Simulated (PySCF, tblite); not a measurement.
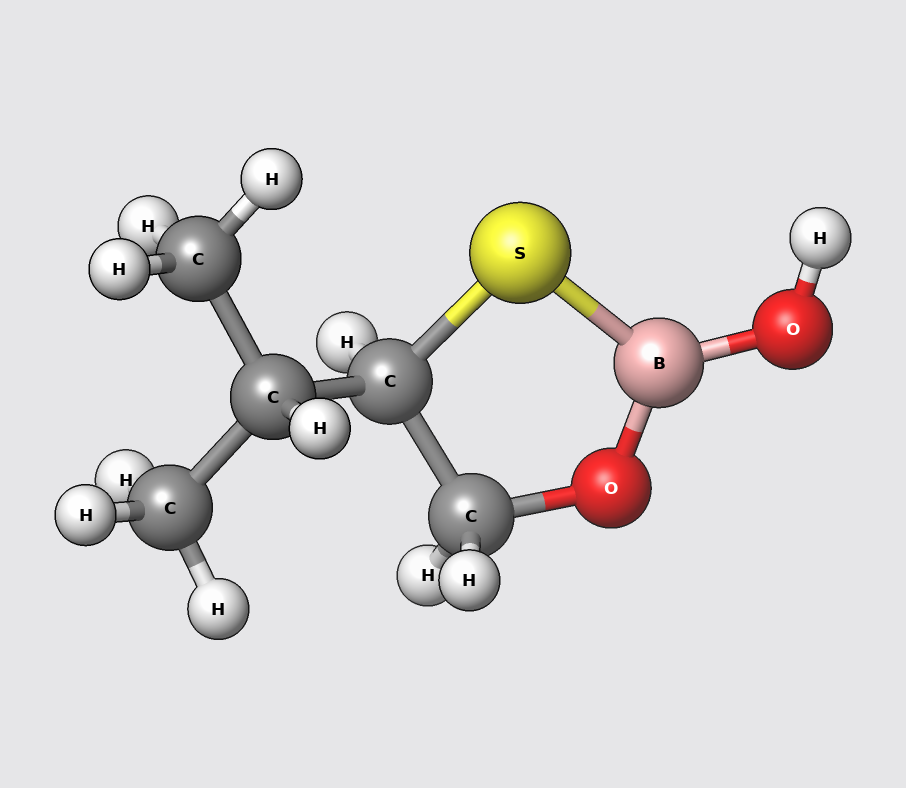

Ball-and-stick drawing of a structure. Every bond is drawn as one stick, whatever its order.

The geometry was computed by an optimisation with GFN2-xTB. A GFN2-xTB frequency run at this geometry shows a minimum.

**What is the molecular formula?**

C₅H₁₁BO₂S, 20 atoms: 5 carbon, 11 hydrogen, 1 boron, 2 oxygen and 1 sulfur.

**Count the bonded pairs by element.**

10 C–H, 4 C–C, 2 B–O, 1 C–O, 1 B–S, 1 C–S, 1 O–H.

More results for the same structure follow; atom numbers are the same in all pictures, views and colours differ.

Shape

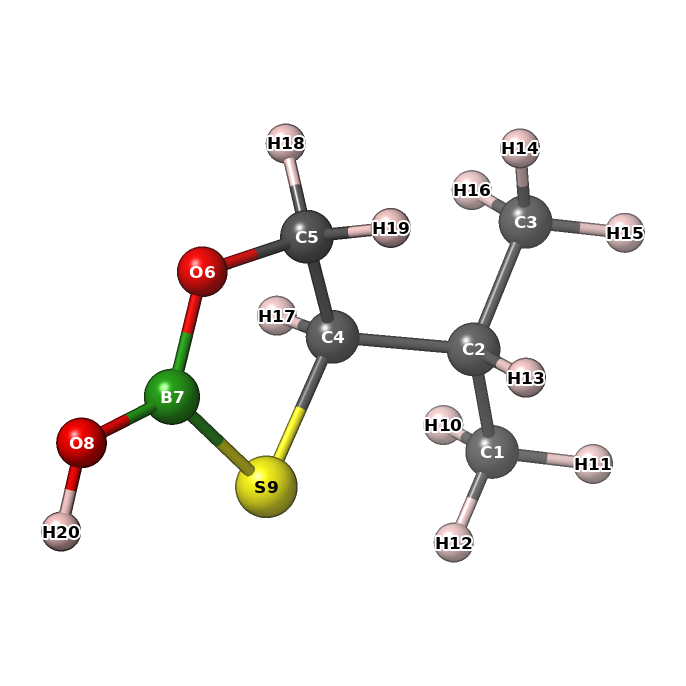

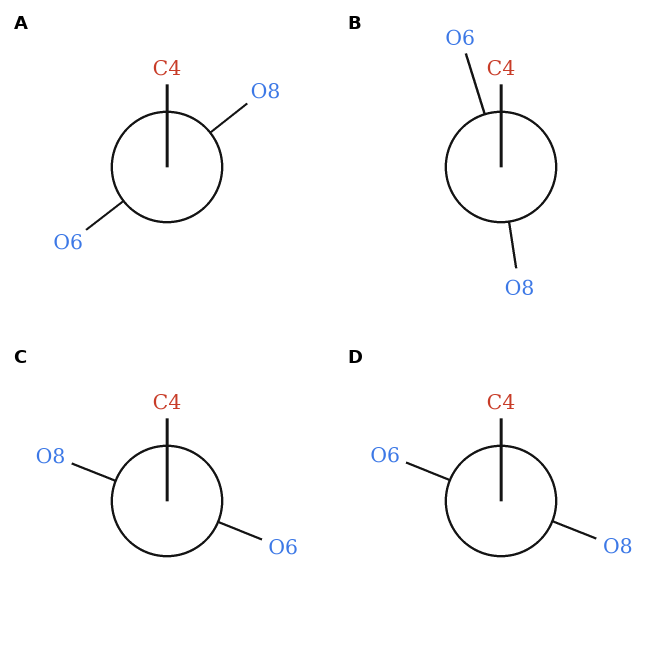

Distant atoms are faded towards the background colour. Bonds that would overlap in a projection are set slightly apart. A GFN2-xTB frequency run at this geometry shows a minimum.

**Which Newman projection shows the view along S9–B7, with S9 in front?**

B. The torsion angle C4–S9–B7–O6 is −8°, synperiplanar (eclipsed).

Dipole moment

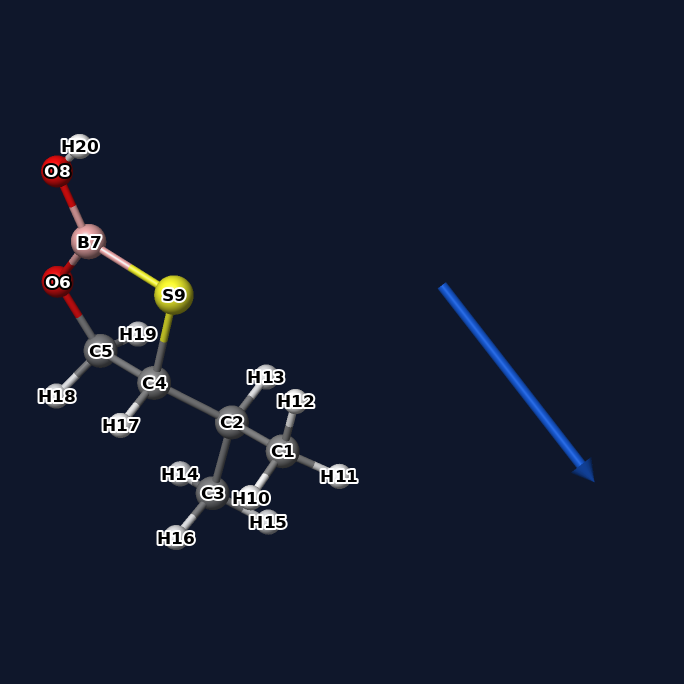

The arrow beside the molecule shows the direction of the dipole moment, from the negative to the positive end (its length means nothing). A GFN2-xTB frequency run at this geometry shows a minimum. Properties computed with PBE0/pcSseg-1, gas phase (PySCF 2.14.0).

**Estimate the dipole moment.**

1.90 D; it points from the side of O8, H20 to the side of H11, H15 (the outermost atoms at the two ends).

NMR shielding

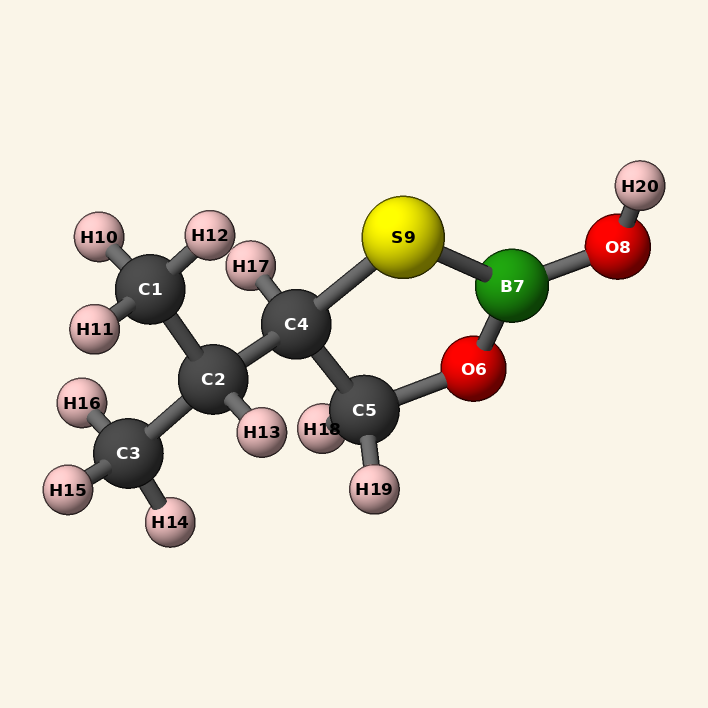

A GFN2-xTB frequency run at this geometry shows a minimum. Level of theory: GIAO PBE0/pcSseg-1 NMR shielding, non-relativistic, gas phase (PySCF 2.14.0). Principal shieldings σ11 ≤ σ22 ≤ σ33, span Ω = σ33 − σ11, skew κ = 3(σiso − σ22)/Ω.

Give the shielding tensors of the S atoms.

| atom | σ11 | σ22 | σ33 | σiso | Ω | κ |
| --- | --- | --- | --- | --- | --- | --- |
| S9 | 458.4 | 530.5 | 729.1 | 572.7 | 270.7 | 0.47 |

Shieldings and span in ppm.

Charges

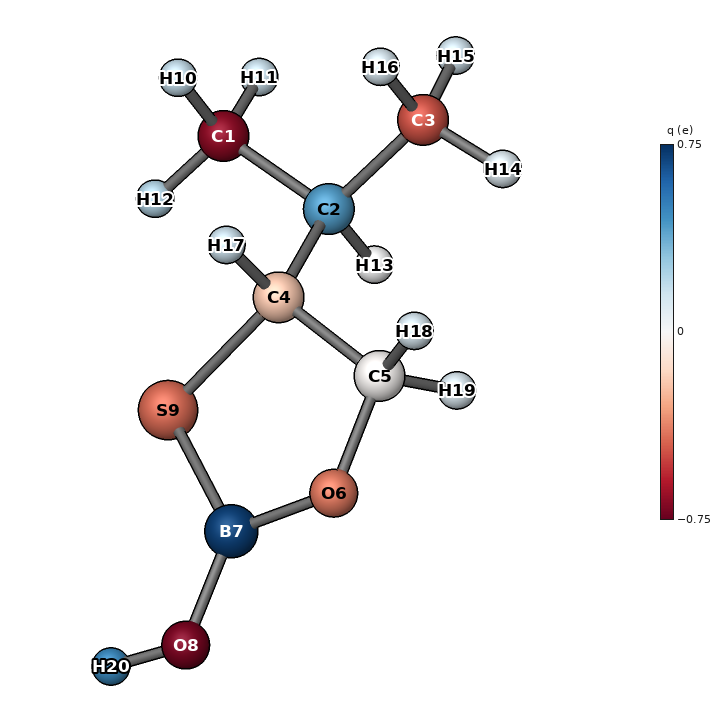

Atoms are coloured by their ESP-fitted charges. A GFN2-xTB frequency run at this geometry shows a minimum. Method: PBE0/pcSseg-1, gas phase (PySCF 2.14.0).

List the ESP-fitted charges.

```
atom  value (e)
  C1      −0.67
  C2       0.42
  C3      −0.47
  C4      −0.19
  C5      −0.02
  O6      −0.39
  B7       0.70
  O8      −0.70
  S9      −0.42
 H10       0.17
 H11       0.16
 H12       0.21
 H13       0.00
 H14       0.09
 H15       0.14
 H16       0.12
 H17       0.16
 H18       0.12
 H19       0.10
 H20       0.48
```

Ring current

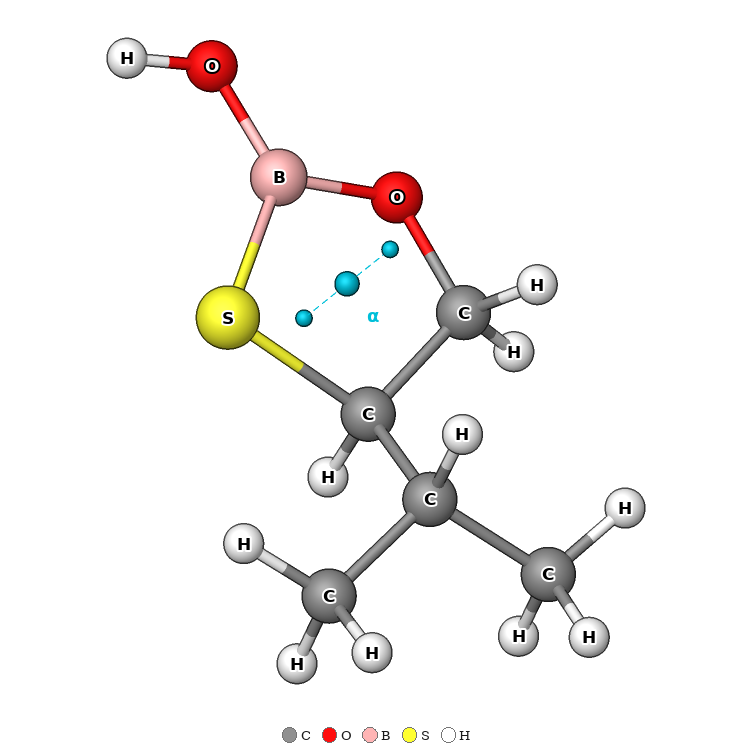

The small points mark where nucleus-independent chemical shifts (NICS) were computed: at the centre of each lettered ring and 1 Å above and below it. A GFN2-xTB frequency run at this geometry shows a minimum. Level of theory: GIAO PBE0/pcSseg-1 NMR shielding, non-relativistic, gas phase (PySCF 2.14.0).

Give NICS(0), NICS(1) and the out-of-plane component NICS(1)zz for each ring (means of the two sides).

```
ring  members  NICS(0)  NICS(1)  NICS(1)zz
   α    C2BOS     −6.5     −3.1       −0.9
```

Values in ppm.

**What do the values say about the ring currents?**

Ring α: weak, as in a non-aromatic ring. NICS is one index among several.

The geometry is semi-empirical. Around B such bond lengths and angles can be off by a tenth of an ångström or more and by several degrees, and values that hang on the shape move with them.

Wall times with 20 atoms in the input: PBE0/pcSseg-1 NMR shielding in PySCF, 47 s, on one thread of Arm Neoverse V1. Time covers all that its run computed. The hosts were shared, so the times are rough.
